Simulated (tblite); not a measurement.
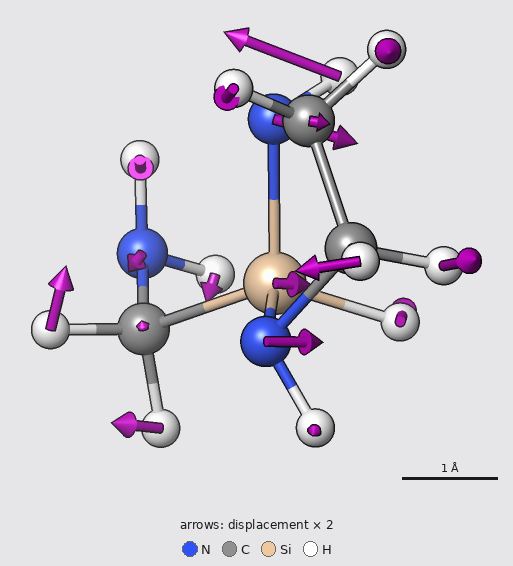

A relaxation of C$_{3}$H$_{11}$N$_{3}$Si. The starting structure is drawn; purple arrows show the displacements, magnified 2 times. The two geometries are superimposed by the best rigid fit.

The picture is a ball-and-stick view, seen from a free direction.

Method: GFN2-xTB geometry optimisation, gas phase (tblite 0.8.0). 

Q: What happened in the run?

A: After 100 geometry steps the energy has fallen by 24.1 kcal/mol. An H atom moves most after the best rigid fit: 0.68 Å. Largest moves by element: H 0.68 Å, N 0.47 Å, Si 0.23 Å, C 0.12 Å. Near-neighbour distances that change, for instance: N–Si 1.809 → 1.720 Å, C–Si 1.817 → 1.905 Å, H–N 1.058 → 1.006 Å, C–C 1.487 → 1.527 Å. Among the angles between lasting bonds that change: Si–N–H 104.4° → 125.6°, Si–N–H 105.1° → 123.3°, Si–N–C 96.3° → 109.4°.

The GFN2-xTB geometry optimisation behind this (18 atoms in its input) took 0.68 s of wall time on one thread of Arm Neoverse V1, with a peak memory of 0.18 GiB. The host was shared, so the time is rough.
